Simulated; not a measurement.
# Sc4Mo: one candidate of a structure search, part 2 of 4

Where does this trial cell of Sc4Mo go when cell and atoms are let free, and does the end survive a random kick?

DFT PBE, scalar-relativistic, plane waves, PAW.

## 4. Spin check on a coarse mesh

input.yaml reads:

```yaml
crystal:
  lattice:
    - [-3.1819838055, 3.1819838055, 3.1819838055]
    - [3.1819838055, -3.1819838055, 3.1819838055]
    - [3.1819838055, 3.1819838055, -3.1819838055]
  atoms:
    - { symbol: Sc, position: [0.5, 0.5, 0.5], spin: 1.0 }
    - { symbol: Sc, position: [0.0, 0.0, 0.5], spin: 1.0 }
    - { symbol: Sc, position: [0.0, 0.5, 0.0], spin: 1.0 }
    - { symbol: Sc, position: [0.5, 0.0, 0.0], spin: 1.0 }
    - { symbol: Mo, position: [0.0, 0.0, 0.0], spin: 1.0 }
basis:
  ecutwfc: 420
kpoints:
  mp_grid: { grid: [4, 4, 4] }
hamiltonian:
  xc: pbe
scf:
  occupations: { method: gaussian, width: 0.1 }
  lower_state_search: "off"
output:
  forces: true
  stress: true
  eigenvalues: true
  populations: true
magnetization:
  spin_polarized: true
```

Run with:

```
> dft run input.yaml --threads 1 --pin off --max-ram 2560MiB --backend cpu --events-out ev --progress --plain --runs-dir out
```

Log, shortened:

```text
[...]
SCF converged after 16 iterations
Magnetization: 0.0000 μB (29.0000 up, 29.0000 down)
Absolute magnetization: 0.0000 μB (∫|ρ↑−ρ↓|, with the PAW one-centre terms)
Spin contamination: 0.0000 ħ² per cell (⟨S²⟩ above its minimum at these occupations)
[...]
       -0.000000      -0.126416       0.000000
       -0.000000       0.000000      -0.126416
  P = ⅓ Tr σ = -0.1264 GPa (-1.264 kbar)
--- Band table (eV; the first three rows and the last of 16) ---
[...]
--- Löwdin populations: 5 sites ---
  site symbol       q [e]    m [muB]
     0     Sc     10.6823    -0.0000
     1     Sc     10.6823    -0.0000
     2     Sc     10.6823    -0.0000
     3     Sc     10.6823    -0.0000
     4     Mo     14.8666     0.0000
  spilling = 0.006972 (of n_electrons = 58.000000)
```

It took 7.1 s on 1 thread of Intel Xeon Platinum 8488C (Sapphire Rapids), shared host; peak memory 0.48 GiB.

Site by site:

```tsv
atom	Löwdin electrons
Sc1	10.68
Sc2	10.68
Sc3	10.68
Sc4	10.68
Mo5	14.87
```

The Löwdin counts miss 0.40 of the 58 electrons, which the atomic orbitals do not span, so they are no charges.

The same cell is solved with trial moments on Mo and Sc. The largest site moment that stays is 0.00 μB and the cell's total 0.00 μB. The workflow keeps spin only above 0.25 μB on a site, so the next run goes without spin.

## 5. Final relaxation

The end of the coarse run is made exact in the group found at a tolerance of 0.06 Å and reduced to its primitive cell.

input.yaml reads:

```yaml
crystal:
  lattice:
    - [-3.1819838055, 3.1819838055, 3.1819838055]
    - [3.1819838055, -3.1819838055, 3.1819838055]
    - [3.1819838055, 3.1819838055, -3.1819838055]
  atoms:
    - { symbol: Sc, position: [0.5, 0.5, 0.5] }
    - { symbol: Sc, position: [0.0, 0.0, 0.5] }
    - { symbol: Sc, position: [0.0, 0.5, 0.0] }
    - { symbol: Sc, position: [0.5, 0.0, 0.0] }
    - { symbol: Mo, position: [0.0, 0.0, 0.0] }
basis:
  ecutwfc: 420
kpoints:
  mp_grid: { grid: [8, 8, 8] }
hamiltonian:
  xc: pbe
scf:
  occupations: { method: gaussian, width: 0.1 }
output:
  forces: true
  stress: true
  eigenvalues: true
  write_density: true
  write_potential: true
  elf: true
  volumetric_format: npy
relax:
  adjacent_minimum: "off"
  f_tol: 0.01
  max_steps: 80
  cell: { stress_tol: 0.05 }
```

Run with:

```
> dft run input.yaml --threads 1 --pin off --max-ram 2560MiB --backend cpu --events-out ev --progress --plain --runs-dir out
```

Log:

```text
Warning: RAYON_NUM_THREADS=1 ignored (pool sized by the plan → 1); use --threads N
[... 9 set-up lines as earlier in the session ...]
Crystal: 5 atoms, lattice volume = 128.871 Å³
Basis set: ecut = 420 eV, 2491 PW (Γ), exchange–correlation on 80×80×80 points (8 copies of the dense FFT grid, shifted against one another)
Bands: 35, of which v1, the nominal top of the filled ones, is band 29 counted from 1 (28 counted from 0)
[... 1 set-up line as earlier in the session ...]
Space group: Im-3m (ITA 229), of the structure as read, at distance tolerance 5.1e-5 Å
k-points: 29 of 512
[... 8 set-up lines as earlier in the session ...]
SCF iter   1: F=—  HF=-13496.449787 eV  |F-HF|=—  |Δ(HF+E_count)|=         —  Δρ=6.52e-3  dr2=1.05e-1  ethr=1.77e-3  ⟨swp⟩=6.6  Hψ=3784  notcnv=0
preconditioner: auto → Kerker (q_TF=auto, 2.388 Å⁻¹)  [metal: Δε(μ)=0.007 eV  Ē_g=2.205 eV  σ=0.100 eV  W_gap=0.04  n_scr=18 (ndim 8)  ℏωp=13.9 eV  f_vac=0.000  D(μ)=4.87/eV (n_scr^D=42)]
SCF iter   2: F=—  HF=-13496.445393 eV  |F-HF|=—  |Δ(HF+E_count)|=   4.39e-3  Δρ=2.55e-3  dr2=1.07e-2  ethr=1.81e-4  ⟨swp⟩=2.0  Hψ=1381  notcnv=0
SCF iter   3: F=—  HF=-13496.445441 eV  |F-HF|=—  |Δ(HF+E_count)|=   4.80e-5  Δρ=8.24e-4  dr2=7.04e-4  ethr=1.84e-5  ⟨swp⟩=2.0  Hψ=1188  notcnv=0
SCF iter   4: F=—  HF=-13496.445652 eV  |F-HF|=—  |Δ(HF+E_count)|=   2.12e-4  Δρ=2.01e-4  dr2=7.18e-5  ethr=1.21e-6  ⟨swp⟩=2.0  Hψ=1260  notcnv=0
SCF iter   5: F=—  HF=-13496.445647 eV  |F-HF|=—  |Δ(HF+E_count)|=   5.74e-6  Δρ=4.88e-5  dr2=3.20e-6  ethr=1.24e-7  ⟨swp⟩=2.0  Hψ=1214  notcnv=0
SCF iter   6: F=—  HF=-13496.445648 eV  |F-HF|=—  |Δ(HF+E_count)|=   8.19e-7  Δρ=1.36e-5  dr2=5.46e-7  ethr=5.52e-9  ⟨swp⟩=1.8  Hψ=1067  notcnv=0
SCF iter   7: F=-13496.445648 eV  HF=-13496.445648 eV  |F-HF|=4.42e-9  |Δ(HF+E_count)|=   1.79e-8  Δρ=2.76e-6  dr2=1.56e-8  ethr=1.72e-10  ⟨swp⟩=11.5  Hψ=6308  notcnv=0
SCF 1 converged in 7 iterations: F = -13496.445648 eV  dr2 = 1.56e-8
relax step   1: F+E_penalty+E_count = -13496.44564755 eV  Δ(F+E_penalty+E_count) = +0.000e0 eV  max|allowed force component| = 1.662e-29 eV/Å  Δτ_max = 0.0000 Å  P = -0.151 GPa  Ω = 128.871 Å³  (7 SCF iters, dr2 threshold 1.00e-7 eV, accepted)
Crystal: 5 atoms, lattice volume = 128.354 Å³
[... 2 set-up lines as earlier in the session ...]
iter 1 solved again at ethr=7.41e-8 eV; its pass at ethr=3.10e-3 eV (dr2=4.29e-5 eV) is discarded
SCF iter   1: F=—  HF=-13496.445868 eV  |F-HF|=—  |Δ(HF+E_count)|=         —  Δρ=1.49e-4  dr2=4.09e-5  ethr=7.41e-8  ⟨swp⟩=2.2  Hψ=5025  notcnv=0
preconditioner: auto → Kerker (q_TF=auto, 2.390 Å⁻¹)  [metal: Δε(μ)=0.013 eV  Ē_g=2.200 eV  σ=0.100 eV  W_gap=0.07  n_scr=18 (ndim 8)  ℏωp=13.9 eV  f_vac=0.000  D(μ)=5.03/eV (n_scr^D=42)]
SCF iter   2: F=—  HF=-13496.445863 eV  |F-HF|=—  |Δ(HF+E_count)|=   4.59e-6  Δρ=8.34e-5  dr2=1.53e-5  ethr=7.04e-8  ⟨swp⟩=1.1  Hψ=1021  notcnv=0
SCF iter   3: F=—  HF=-13496.445860 eV  |F-HF|=—  |Δ(HF+E_count)|=   3.52e-6  Δρ=2.38e-5  dr2=1.43e-6  ethr=2.63e-8  ⟨swp⟩=2.0  Hψ=1253  notcnv=0
SCF iter   4: F=—  HF=-13496.445859 eV  |F-HF|=—  |Δ(HF+E_count)|=   4.15e-7  Δρ=4.99e-6  dr2=5.92e-8  ethr=2.47e-9  ⟨swp⟩=2.0  Hψ=1268  notcnv=0
iter 5 did not close the SCF: its close was put off for the readings that it lacked (scf_convergence_deferred on its scf_iter line)
SCF iter   5: F=-13496.445859 eV  HF=-13496.445859 eV  |F-HF|=2.80e-10  |Δ(HF+E_count)|=   5.99e-9  Δρ=1.52e-6  dr2=4.04e-9  ethr=1.02e-10  ⟨swp⟩=2.0  Hψ=1238  notcnv=0
SCF iter   6: F=-13496.445859 eV  HF=-13496.445859 eV  |F-HF|=3.82e-11  |Δ(HF+E_count)|=  4.98e-10  Δρ=3.75e-7  dr2=2.21e-10  ethr=6.96e-12  ⟨swp⟩=5.0  Hψ=4932  notcnv=0
SCF 2 converged in 6 iterations: F = -13496.445859 eV  dr2 = 2.21e-10
relax step   2: F+E_penalty+E_count = -13496.44585914 eV  Δ(F+E_penalty+E_count) = -2.116e-4 eV  max|allowed force component| = 1.325e-29 eV/Å  Δτ_max = 0.0000 Å  P = +0.070 GPa  Ω = 128.354 Å³  energy of the carried Pulay correction = +7.943e-5 eV  (6 SCF iters, dr2 threshold 5.68e-8 eV, accepted)
Crystal: 5 atoms, lattice volume = 128.517 Å³
iter 1 solved again at ethr=7.40e-9 eV; its pass at ethr=3.10e-3 eV (dr2=4.29e-6 eV) is discarded
SCF iter   1: F=—  HF=-13496.445870 eV  |F-HF|=—  |Δ(HF+E_count)|=         —  Δρ=4.68e-5  dr2=4.08e-6  ethr=7.40e-9  ⟨swp⟩=2.3  Hψ=5044  notcnv=0
preconditioner: auto → Kerker (q_TF=auto, 2.389 Å⁻¹)  [metal: Δε(μ)=0.013 eV  Ē_g=2.198 eV  σ=0.100 eV  W_gap=0.07  n_scr=18 (ndim 8)  ℏωp=13.9 eV  f_vac=0.000  D(μ)=5.04/eV (n_scr^D=42)]
SCF iter   2: F=—  HF=-13496.445870 eV  |F-HF|=—  |Δ(HF+E_count)|=   6.32e-7  Δρ=2.64e-5  dr2=1.56e-6  ethr=7.03e-9  ⟨swp⟩=1.1  Hψ=1019  notcnv=0
SCF iter   3: F=—  HF=-13496.445869 eV  |F-HF|=—  |Δ(HF+E_count)|=   3.62e-7  Δρ=7.44e-6  dr2=1.41e-7  ethr=2.69e-9  ⟨swp⟩=2.0  Hψ=1254  notcnv=0
iter 4 did not close the SCF: its close was put off for the readings that it lacked (scf_convergence_deferred on its scf_iter line)
SCF iter   4: F=-13496.445869 eV  HF=-13496.445869 eV  |F-HF|=1.78e-9  |Δ(HF+E_count)|=   4.08e-8  Δρ=1.58e-6  dr2=5.88e-9  ethr=2.44e-10  ⟨swp⟩=2.0  Hψ=1268  notcnv=0
iter 5 did not close the SCF: its close was put off for the readings that it lacked (scf_convergence_deferred on its scf_iter line)
SCF iter   5: F=-13496.445869 eV  HF=-13496.445869 eV  |F-HF|=3.27e-11  |Δ(HF+E_count)|=  6.44e-10  Δρ=4.81e-7  dr2=4.03e-10  ethr=1.01e-11  ⟨swp⟩=2.0  Hψ=1235  notcnv=0
SCF iter   6: F=-13496.445869 eV  HF=-13496.445869 eV  |F-HF|=5.46e-12  |Δ(HF+E_count)|=  5.28e-11  Δρ=1.18e-7  dr2=2.17e-11  ethr=1.00e-12  ⟨swp⟩=4.4  Hψ=4150  notcnv=0
SCF 3 converged in 6 iterations: F = -13496.445869 eV  dr2 = 2.17e-11
relax step   3: F+E_penalty+E_count = -13496.44586924 eV  Δ(F+E_penalty+E_count) = -1.010e-5 eV  max|allowed force component| = 1.441e-29 eV/Å  Δτ_max = 0.0000 Å  P = -0.000 GPa  Ω = 128.517 Å³  energy of the carried Pulay correction = +5.436e-5 eV  (6 SCF iters, accepted)
[... 1 set-up line as earlier in the session ...]
iter 1 solved again at ethr=1.00e-6 eV; its pass at ethr=3.10e-3 eV (dr2=5.81e-4 eV) is discarded
SCF iter   1: F=—  HF=-13496.445817 eV  |F-HF|=—  |Δ(HF+E_count)|=         —  Δρ=4.73e-6  dr2=2.02e-8  ethr=1.00e-6  ⟨swp⟩=3.5  Hψ=6375  notcnv=0
eigensolver tolerance schedule: the retry pair's looser diagonalisation over-reported the residual by 28707.02 of it (diagonalisation noise at an unbounded share of the residual, at the tolerance the schedule requests for it); recorded, not acted on — ethr = c·dr2/N_el stays at c = 1.0e-1
SCF iter   2: F=—  HF=-13496.445818 eV  |F-HF|=—  |Δ(HF+E_count)|=   3.22e-7  Δρ=2.63e-6  dr2=1.11e-8  ethr=3.49e-11  ⟨swp⟩=3.3  Hψ=2566  notcnv=0
SCF iter   3: F=—  HF=-13496.445818 eV  |F-HF|=—  |Δ(HF+E_count)|=  2.31e-10  Δρ=1.63e-6  dr2=2.77e-9  ethr=1.92e-11  ⟨swp⟩=1.0  Hψ=1016  notcnv=0
SCF iter   4: F=—  HF=-13496.445818 eV  |F-HF|=—  |Δ(HF+E_count)|=  1.60e-10  Δρ=3.43e-7  dr2=3.77e-10  ethr=4.78e-12  ⟨swp⟩=2.0  Hψ=1232  notcnv=0
SCF iter   5: F=—  HF=-13496.445818 eV  |F-HF|=—  |Δ(HF+E_count)|=  2.18e-11  Δρ=1.33e-7  dr2=5.92e-11  ethr=1.00e-12  ⟨swp⟩=1.0  Hψ=1015  notcnv=0
SCF iter   6: F=-13496.445818 eV  HF=-13496.445818 eV  |F-HF|=5.46e-12  |Δ(HF+E_count)|=  5.46e-12  Δρ=4.43e-8  dr2=6.52e-12  ethr=1.00e-12  ⟨swp⟩=5.1  Hψ=3362  notcnv=0
SCF 4 converged in 6 iterations: F = -13496.445818 eV  dr2 = 6.52e-12
relax step   4: F+E_penalty+E_count = -13496.44581780 eV  Δ(F+E_penalty+E_count) = +5.144e-5 eV  max|allowed force component| = 2.656e-29 eV/Å  Δτ_max = 0.0000 Å  P = -0.000 GPa  Ω = 128.517 Å³  stress off target by 1.71e-4 GPa  SCF on the basis re-selected at this cell (its energy is not comparable with the rows above)  (6 SCF iters)
basis re-selected at this cell: Δ(F+E_penalty+E_count) = +5.144e-5 eV, ΔP = +0.000 GPa vs the last step (what re-selecting the basis moved, of the pressure what is left beyond the Pulay correction that the steps carried, after the strain that the cell walked since its last selection, with what the two solves' SCF thresholds leave and, on support functions, any second-order correction that the steps lacked; it is no measure of the basis error at this ecutwfc). This SCF's stress stands 1.71e-4 GPa from its target on what of the cell is left free (relax.cell.stress_tol is 5.00e-2 GPa) and its largest allowed force component is 2.66e-29 eV/Å (relax.f_tol is 1.00e-2 eV/Å): within both
SCF converged after 6 iterations
Free energy (F): -13496.445818 eV
Harris-Foulkes:  -13496.445818 eV  (|F-HF|=5.46e-12)
Internal energy: -13496.420604 eV  (E = F + TS)
E sigma→0 (E₀):  -13496.433211 eV
Entropy (-TS):   -0.025213 eV (-5.043 meV/atom)
Fermi energy:    9.191357 eV
--- Per-component energies (eV) ---
  E_band       = -882.944409
  E_kinetic    = 1486.024425
  E_local      = -5230.388257  (includes V_loc(G=0)·N_el)
  E_nonlocal   = 482.610104
  E_hartree    = 1866.641903
  E_xc         = -598.484984
  E_vxc        = -742.547743  (∫ρ·V_xc dr)
  E_paw        = -7025.636592  (= ΣΔE_a)
  E_vpaw       = -611.926869  (= ΣTr[D̂ρ^β])
  E_aug_tail   = 0.000089  (compensation charges beyond the density's cutoff)
  E_ewald      = -4477.187293
  E_smearing   = -0.025213  (= −TS)
  E_closure    = -0.000000  (closes the sum)
  Σ components = -13496.445818   (vs F -13496.445818, Δ=0.00e0)
--- Forces (eV/Å), atoms counted from 1 ---
  atom   1  Sc     0.00000000     0.00000000     0.00000000
  atom   2  Sc     0.00000000    -0.00000000    -0.00000000
  atom   3  Sc     0.00000000    -0.00000000     0.00000000
  atom   4  Sc     0.00000000    -0.00000000    -0.00000000
  atom   5  Mo    -0.00000000     0.00000000     0.00000000
  max |Σ_I F_I| component: 7.76e-29 eV/Å
--- Stress (GPa, compression-positive) ---
       -0.000171       0.000000      -0.000000
       -0.000000      -0.000171       0.000000
       -0.000000       0.000000      -0.000171
  P = ⅓ Tr σ = -0.0002 GPa (-0.002 kbar)
--- Band table (eV; the first three rows and the last of 29) ---
  k-point 0: bands = ["-50.3407", "-40.2951", "-40.2416", "-40.2416", "-40.2416", "-24.5672", "-24.5672", "-24.5672", "-19.0851", "-19.0851", "-19.0851", "-18.9857", "-18.9857", "-18.9857", "-18.8011", "-18.8011", "-18.7445", "-18.7445", "-18.7445", "-18.6484", "4.3610", "6.9704", "6.9704", "7.3114", "7.3114", "7.3114", "7.9757", "8.8054", "8.8054", "10.4538", "10.4538", "10.4538", "11.6903", "11.6903", "11.6903"]
  k-point 1: bands = ["-50.3406", "-40.2932", "-40.2438", "-40.2417", "-40.2417", "-24.5671", "-24.5644", "-24.5618", "-19.0814", "-19.0808", "-19.0741", "-18.9873", "-18.9842", "-18.9783", "-18.8117", "-18.8059", "-18.7586", "-18.7510", "-18.7441", "-18.6570", "4.5017", "7.0317", "7.0598", "7.3463", "7.3557", "7.4349", "8.0274", "8.8414", "8.8473", "10.3354", "10.3914", "10.5305", "11.1728", "11.2816", "11.4473"]
  k-point 2: bands = ["-50.3405", "-40.2877", "-40.2499", "-40.2419", "-40.2417", "-24.5668", "-24.5576", "-24.5487", "-19.0730", "-19.0706", "-19.0430", "-18.9881", "-18.9792", "-18.9568", "-18.8421", "-18.8211", "-18.7950", "-18.7678", "-18.7426", "-18.6780", "4.9057", "7.1780", "7.3192", "7.3396", "7.4694", "7.7883", "8.2298", "8.9146", "8.9507", "9.9936", "10.1955", "10.4651", "10.5087", "10.8804", "10.8903"]
  k-point 28: bands = ["-50.3402", "-40.2700", "-40.2700", "-40.2700", "-40.2147", "-24.5294", "-24.5294", "-24.5294", "-19.1211", "-19.1211", "-19.0254", "-19.0254", "-19.0254", "-18.9858", "-18.8235", "-18.8235", "-18.8235", "-18.7140", "-18.7140", "-18.7140", "7.5998", "7.5998", "7.5998", "7.7114", "7.7114", "8.1834", "9.2296", "9.2296", "9.2296", "9.3353", "9.3353", "9.3353", "9.5824", "9.5824", "9.5824"]
--- Relaxed structure (3 steps of the walk, 3 accepted, 1 SCFs on fresh bases) ---
  F+E_penalty+E_count = -13496.44581780 eV   max|allowed force component| = 2.656e-29 eV/Å   (the final SCF, on the basis selected at the relaxed cell)
  cell:  # Å, volume = 128.5166 Å³
    - [-3.179067398772897, 3.179067398772897, 3.179067398772897]
    - [3.179067398772897, -3.179067398772897, 3.179067398772897]
    - [3.179067398772897, 3.179067398772897, -3.179067398772897]
  atoms:
    - { symbol: Sc, position: [0.5, 0.5, 0.5] }
    - { symbol: Sc, position: [0.0, 0.0, 0.5] }
    - { symbol: Sc, position: [0.0, 0.5, 0.0] }
    - { symbol: Sc, position: [0.5, 0.0, 0.0] }
    - { symbol: Mo, position: [-9.013893192011413e-38, -4.8418890749845745e-37, -5.083244685067472e-37] }
```

Run time: 29 s. Hardware: 1 thread of Intel Xeon Platinum 8488C (Sapphire Rapids), shared host; peak memory 0.52 GiB.

The steps of the relaxation:

| step | energy from step 1 (eV/cell) | largest force component (eV/Å) | pressure (GPa) | volume (Å³) |
| --- | --- | --- | --- | --- |
| 1 | 0.0000 | 0.0000 | -0.15 | 128.87 |
| 2 | -0.0002 | 0.0000 | 0.07 | 128.35 |
| 3 | -0.0002 | 0.0000 | 0.00 | 128.52 |
| 4 | -0.0002 | 0.0000 | 0.00 | 128.52 |

Step 1 is the start. Step 4 repeats the geometry before it on a plane-wave basis chosen anew for that cell, so its energy need not be comparable with the rows above.

Lengths and angles in the start's conventional setting:

|  | before | after | change |
| --- | --- | --- | --- |
| a (Å) | 6.364 | 6.358 | -0.1 % |
| b (Å) | 6.364 | 6.358 | -0.1 % |
| c (Å) | 6.364 | 6.358 | -0.1 % |
| volume (Å³/atom) | 25.77 | 25.70 | -0.3 % |
| shortest distance (Å) | 2.756 | 2.753 | -0.1 % |
| space group (0.01 Å) | Im-3m | Im-3m | same |

The run keeps the 48 symmetry operations of the start, so it could not have lowered the symmetry.

The maps below are laid out on this run's own conventional cell (a, b, c = 6.358, 6.358, 6.358 Å).

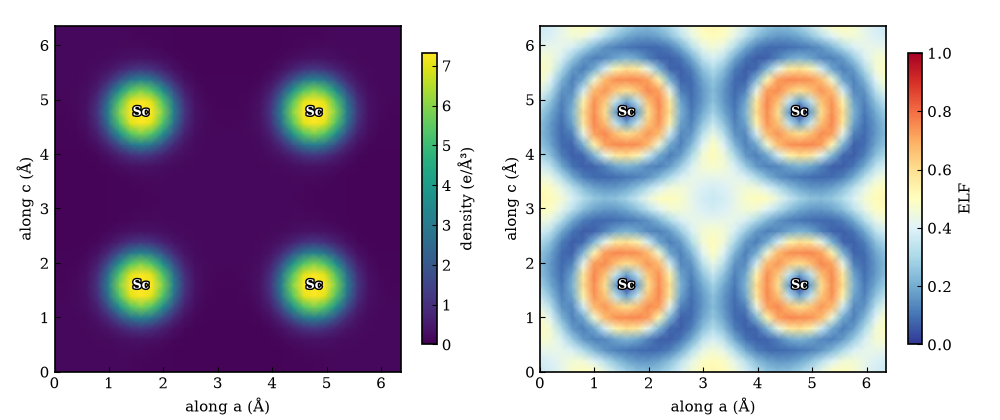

Density (left) and ELF (right) in a lattice plane of the grid's cell (edges 6.36 and 6.36 Å, at 0.250 of the third edge), which holds Sc. Only atoms in the plane are labelled. Both are smooth fields of the valence electrons: close to the nuclei they are not physical.

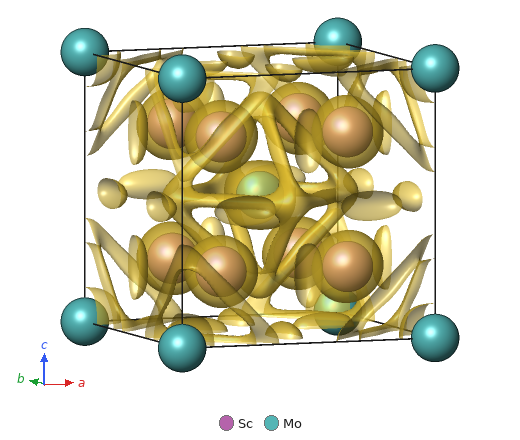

Surface of ELF = 0.47, drawn in one cell.

The highest ELF values outside the cores: 0.53 between the atoms, 1.7 Å from Sc.

## 6. Changed: accuracy medium, ecutwfc left out

Changes to input.yaml since step 5:

```diff
@@ -11,4 +11,2 @@
     - { symbol: Mo, position: [0.0, 0.0, 0.0] }
-basis:
-  ecutwfc: 420
 kpoints:
@@ -21,8 +19,4 @@
   forces: true
+  eigenvalues: true
   stress: true
-  eigenvalues: true
-  write_density: true
-  write_potential: true
-  elf: true
-  volumetric_format: npy
 relax:
@@ -32 +26,2 @@
   cell: { stress_tol: 0.05 }
+accuracy: medium
```

Run with:

```
> dft run input.yaml --threads 1 --pin off --max-ram 2560MiB --backend cpu --events-out ev --progress --plain --runs-dir out
```

Log, shortened:

```text
Warning: RAYON_NUM_THREADS=1 ignored (pool sized by the plan → 1); use --threads N
[...]
[... 4 set-up lines as earlier in the session ...]
[...]
Crystal: 5 atoms, lattice volume = 128.871 Å³
[...]
    - [3.1790675195652685, -3.1790675195652685, 3.1790675195652685]
    - [3.1790675195652685, 3.1790675195652685, -3.1790675195652685]
  atoms:
    - { symbol: Sc, position: [0.49999999999999994, 0.49999999999999994, 0.49999999999999994] }
    - { symbol: Sc, position: [0.0, 0.0, 0.49999999999999994] }
    - { symbol: Sc, position: [0.0, 0.49999999999999994, 0.0] }
    - { symbol: Sc, position: [0.49999999999999994, 0.0, 0.0] }
    - { symbol: Mo, position: [-7.437693288763638e-38, -4.999509065322072e-37, -5.083244685132947e-37] }
```

Wall time 23 s (1 thread of Intel Xeon Platinum 8488C (Sapphire Rapids), shared host); peak memory 0.52 GiB.

```tsv
run	ending	energy change	pressure (GPa)	gap (eV)	force (eV/Å)	cycles	time
step 5	converged	0	0.0	0.00	0.00	-	29 s
variant	converged	0.0 meV/atom	0.0	0.00	0.00	-	23 s
```

The changed keys (accuracy and ecutwfc) make no visible difference here (energy 0.0 meV/atom).

## 7. Kick test: the unmoved cell on a coarse mesh

input.yaml reads:

```yaml
crystal:
  lattice:
    - [3.1790673988, -3.1790673988, 3.1790673988]
    - [3.1790673988, 3.1790673988, -3.1790673988]
    - [0.0, 6.3581347975, 6.3581347975]
  atoms:
    - { symbol: Sc, position: [0.25, 0.25, 0.25] }
    - { symbol: Sc, position: [0.75, 0.75, 0.75] }
    - { symbol: Sc, position: [1.0, 0.5, 1.0] }
    - { symbol: Sc, position: [0.5, 0.0, 0.5] }
    - { symbol: Sc, position: [0.5, 1.0, 0.0] }
    - { symbol: Sc, position: [1.0, 0.5, 0.5] }
    - { symbol: Sc, position: [0.75, 0.75, 0.25] }
    - { symbol: Sc, position: [0.25, 0.25, 0.75] }
    - { symbol: Mo, position: [0.5, 0.5, 0.5] }
    - { symbol: Mo, position: [0.0, 0.0, 0.0] }
basis:
  ecutwfc: 420
kpoints:
  mp_grid: { grid: [4, 4, 4] }
hamiltonian:
  xc: pbe
scf:
  occupations: { method: gaussian, width: 0.2 }
  lower_state_search: "off"
output:
  forces: true
  stress: true
  eigenvalues: true
```

Run with:

```
> dft run input.yaml --threads 1 --pin off --max-ram 2560MiB --backend cpu --events-out ev --progress --plain --runs-dir out
```

Log, shortened:

```text
[...]
SCF converged after 7 iterations
Free energy (F): -26992.949448 eV
[...]
E sigma→0 (E₀):  -26992.845767 eV
Entropy (-TS):   -0.207363 eV (-20.736 meV/atom)
Fermi energy:    9.217376 eV
[...]
--- Forces (eV/Å), atoms counted from 1 ---
  atom   1  Sc     0.00000000     0.00000000    -0.00000000
  atom   2  Sc     0.00000000     0.00000000     0.00000000
  atom   3  Sc     0.00000000    -0.00000000     0.00000000
[...]
  atom   5  Sc    -0.00000000    -0.00000000     0.00000000
  atom   6  Sc     0.00000000     0.00000000    -0.00000000
  atom   7  Sc     0.00000000     0.00000000    -0.00000000
  atom   8  Sc     0.00000000     0.00000000     0.00000000
[...]
--- Stress (GPa, compression-positive) ---
        0.204040       0.000000       0.000000
        0.000000       0.131789      -0.098512
        0.000000      -0.098512       0.131789
  P = ⅓ Tr σ = 0.1559 GPa (1.559 kbar)
--- Band table (eV; the first three rows and the last of 21) ---
[...]
```

Wall time 16 s (1 thread of Intel Xeon Platinum 8488C (Sapphire Rapids), shared host); peak memory 0.69 GiB.

The cell holds 10 atoms, 2 times the relaxed one.

[end of part 2 of 4]
